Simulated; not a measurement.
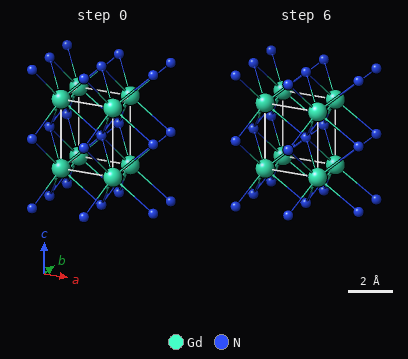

The structure of solid GdN (built on the WC type) before (left) and after (right) a relaxation, at one scale.

Style: ball-and-stick. Shown: the cell of the calculation, slightly off an axis.

All numbers below come from an electronic-structure code, DFT PBEsol, scalar-relativistic, plane waves, PAW. Settings: plane-wave cutoff 420 eV; k-point mesh 10 × 10 × 10; occupations gaussian; smearing width 0.05 eV; collinear spin; cell and atoms relaxed; force threshold 0.01 eV/Å; at most 60 steps.

> Describe what moved and what it gained.

After 4 accepted moves (6 points after the start) the energy has fallen by 0.137 eV per cell of the calculation. All forces vanish by symmetry, so only the cell relaxes. The pressure goes from −5.03 to 0.00 GPa. At 2 points the geometry stayed and the basis and grid were re-selected for the new cell (energy shift of 0.5 meV per cell of the calculation at most each time). No atom moves by more than 0.005 Å relative to the cell. Cell: a = b 3.304 → 3.353 Å (+1.5 %), c 3.225 → 3.050 Å (−5.4 %). Volume −2.6 %. Among the contacts that change: Gd–Gd 3.225 → 3.050 Å, Gd–Gd 3.304 → 3.353 Å, Gd–N 2.498 → 2.464 Å. Among the angles between lasting bonds that change: Gd–N–Gd 80.4° → 76.5°, N–Gd–N 80.4° → 76.5°, Gd–N–Gd 82.8° → 85.7°. The space group stays P-6m2 (No. 187). The run took about 2.2 core-minutes on a shared host.
